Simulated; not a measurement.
## Electronic structure of C2H3ClSi in real space

```yaml
atoms:
  - { symbol: C, position_ang: [-0.3080, 0.4691, -1.9733] }
  - { symbol: C, position_ang: [-0.1505, 0.2952, -0.7056] }
  - { symbol: Si, position_ang: [0.3944, -0.2008, 1.0028] }
  - { symbol: Cl, position_ang: [-1.0375, -1.4117, 1.8891] }
  - { symbol: H, position_ang: [-1.0499, 1.0631, -0.9394] }
  - { symbol: H, position_ang: [0.5684, 1.0249, 1.8426] }
  - { symbol: H, position_ang: [1.6715, -0.9584, 0.8294] }
```

All numbers below come from RKS PBE-D4/def2-SVP.

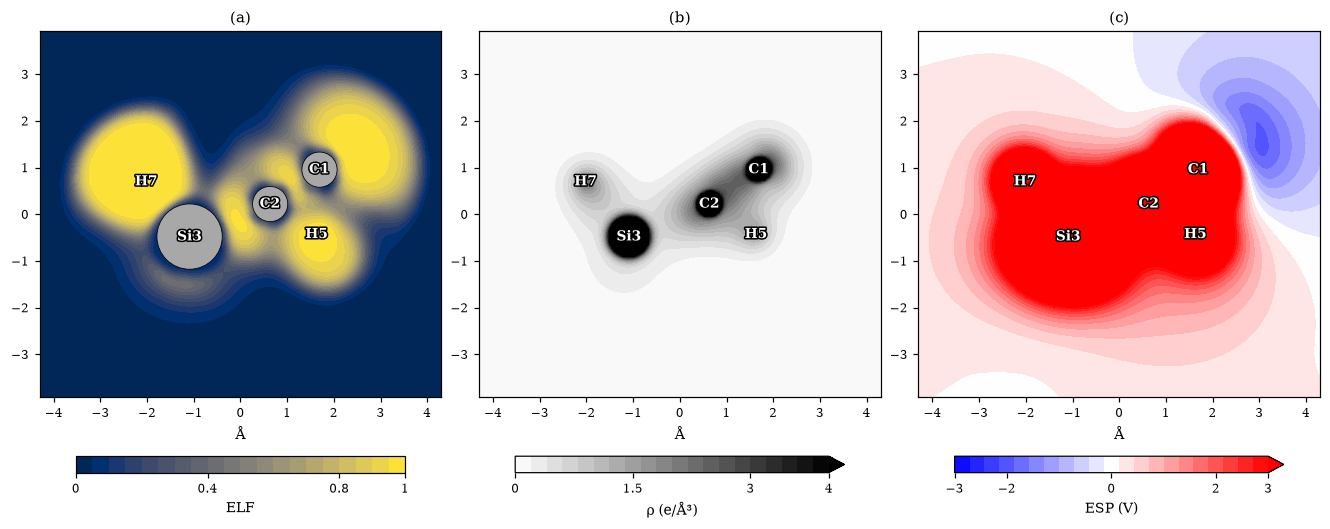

Figure 1. (a) electron localisation function; (b) electron density; (c) molecular electrostatic potential on the plane of atoms C2, Si3 and H7. Grey discs cover the atomic cores in the ELF map.

> Interpret the plot.

The plane passes through C, Si and H nuclei. C–C (1.29 Å): ρ is about 2.4 e/Å³ halfway; the ELF peaks at about 0.90 between the atoms; a short, multiple covalent bond. C–Si (1.86 Å): the density is about 0.9 e/Å³ at the midpoint; the ELF peaks at about 0.95 between the atoms: a shared electron pair. C–H (1.21 Å): ρ at the midpoint is about 1.4 e/Å³; the ELF climbs to about 1 towards the hydrogen, as it does in any bond to H. Si–H (1.50 Å): the density is about 0.77 e/Å³ at the midpoint; the ELF climbs to about 1 towards the hydrogen. The ELF also peaks beside C1, away from the bonds: lone-pair regions. In this plane, outside the dense part of the molecule, the potential is most negative (−1.9 V) near C1.

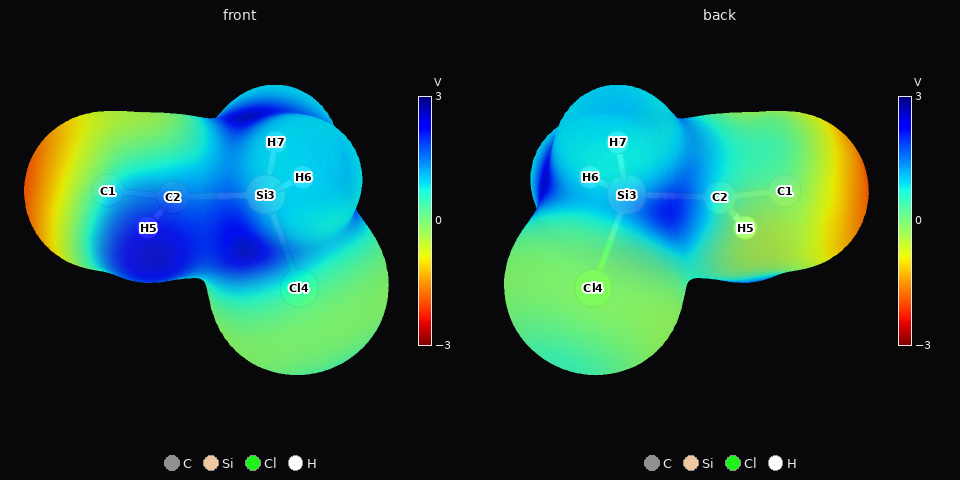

Figure 2. The molecular electrostatic potential painted on the density surface at 0.004 e/bohr³, seen from the front and from behind; red is negative and blue positive.

> Which sites attract a positive test charge, and which a negative one?

A positive charge is drawn to the negative regions and a negative charge to the positive ones. The most negative region (about −1.8 V) lies over C1, the most positive (about +2.5 V) over Si3 and H5. Cl4 shows a σ-hole: about +0.5 V at the tip opposite its bond, against about −0.1 V on its flanks.

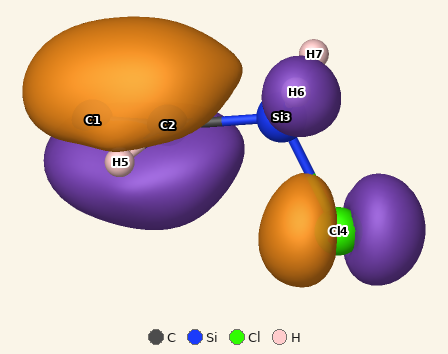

Figure 3. The HOMO−1 at ±0.08 Å⁻³ᐟ² (orange and purple are the two phases), seen across its widest extent.

> Where does this orbital lie, and at what energy?

Its weight (Hirshfeld) is mainly on C2 (about 40 %), C1 (about 35 %) and Cl4 (about 10 %); π-bonding across C2–C1. Its energy is −7.62 eV.

The PBE-D4/def2-SVP relaxation behind this (7 atoms in its input) took 13 s of wall time on one thread of Intel Xeon 6975P-C (Granite Rapids), with a peak memory of 0.16 GiB. Command: `dft run input.yaml --threads 1 --pin off --max-ram 2048MiB --backend cpu --events-out ev --progress --plain --runs-dir out`. The host was shared, so the time is rough. The program was a development build.
